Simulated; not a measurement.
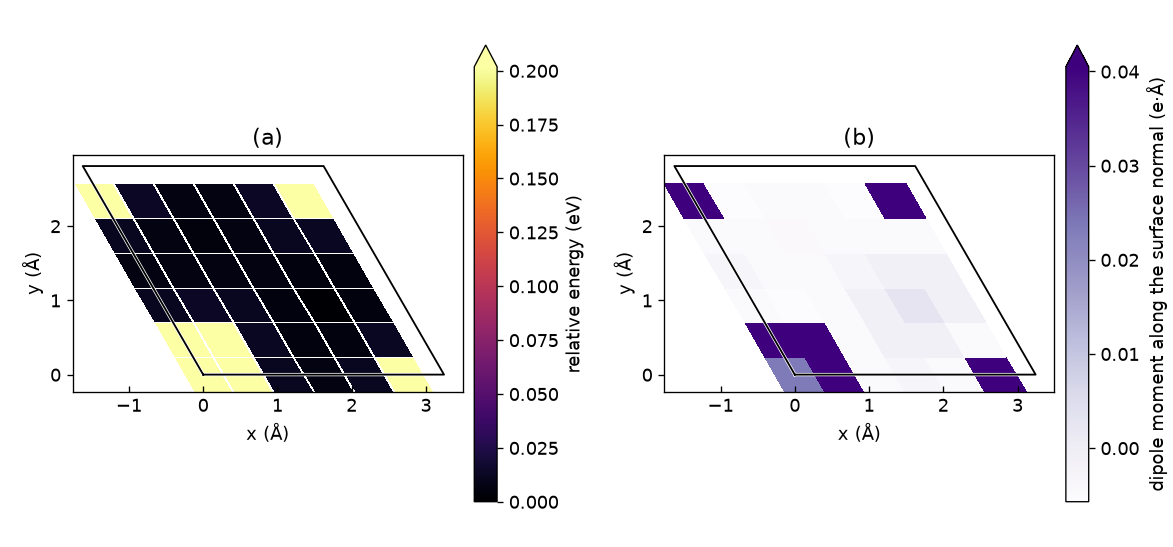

H on a two-dimensional sheet of HfO₂ of the 1T type (3 atoms of substrate and one adsorbate in a 1 × 1 cell). H is moved over the surface cell; relaxed at each place: the height of the adsorbate's atoms; substrate rigid; the origin of the map has the adsorbate above O2. Places are given modulo a cell vector. The map is drawn in real space over the plane of the surface. The scan uses a 6 × 6 grid; 10 points were computed and 26 follow by symmetry. Energies: eV, counted from the lowest grid point. The relaxed height changes by up to 1.9 Å between neighbouring points. With one adsorbate in each 1 × 1 cell, its nearest image is 3.2 Å away, so neighbouring adsorbates interact. All numbers below come from DFT PBE+D3(BJ), scalar-relativistic, plane waves, PAW. Settings: cutoff 420 eV, k-mesh 9×9×1, gaussian smearing 0.05 eV, spin-polarised.

Panel (a) is the energy; panel (b) is the computed dipole moment along the surface normal, in e·Å.

Drawn: one coloured cell a grid point, the outline of one cell of the plane, one colour for all values above the top of the scale.

Question: How does the dipole moment along the surface normal vary over the map, and what is it at the lowest grid point?

Answer: It runs from −0.01 e·Å at (1/6, 2/6) of the cell vectors [nearest 1 O at 2.91 Å] to 0.04 e·Å at (0/6, 1/6) of the cell vectors [nearest 1 O at 1.03 Å]. At the lowest grid point, a threefold hollow over a second-layer Hf atom, (4/6, 2/6) of the cell vectors, it is 0.00 e·Å.

```
second ↓, first →   0/6    1/6   2/6   3/6    4/6   5/6
              5/6  0.04  −0.01  0.00  0.00  −0.01  0.04
              4/6  0.00   0.00  0.00  0.00   0.00  0.00
              3/6  0.00   0.00  0.00  0.00   0.00  0.00
              2/6  0.00  −0.01  0.00  0.00   0.00  0.00
              1/6  0.04   0.04  0.00  0.00   0.00  0.00
              0/6  0.02   0.04  0.00  0.00   0.00  0.04
```

PAW datasets: the set soft_1.

Cost: the run behind this (4 atoms in its input) took 18 min (wall time) on one thread of Intel Xeon 6975P-C (Granite Rapids). Launch command: `dft run input.yaml --threads 1 --pin off --max-ram 3072MiB --backend cpu --events-out ev --progress --plain --runs-dir out`. The host was shared with other jobs. The program was a development build.
